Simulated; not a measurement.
# La on the In site in InP: how the atoms around it move

La on the In site in InP, a crystal with space group F4̄3m: neutral, in a supercell of 54 atoms. The atoms were relaxed with r²SCAN.

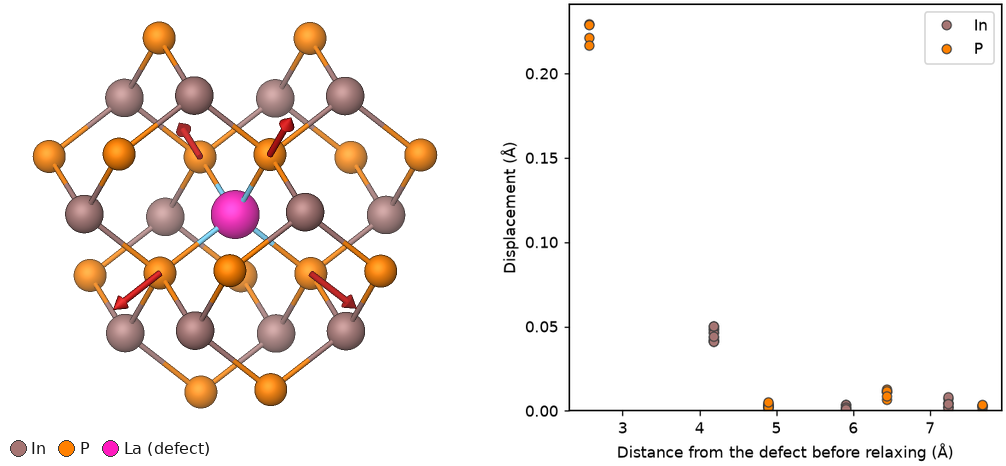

Left: the surroundings of the defect before relaxing, with arrows 7 times as long as the displacements. Right: how far each other atom moves.

The nearest neighbours of the La atom are four P. Their distance from it grows from 2.56 to 2.78 Å on average. The largest displacement of another atom is 0.23 Å; beyond 6.3 Å, half the shortest distance between a defect and its periodic image, no atom moves by more than 0.02 Å.

The run (relaxation of atoms, r2SCAN, LaIn26P27, 54 atoms, k-mesh 2×2×2, cutoff 500 eV) took 5.9 min on 4 threads of Intel Xeon Platinum 8259CL at 2.50GHz (Skylake/Cascade Lake), shared host.
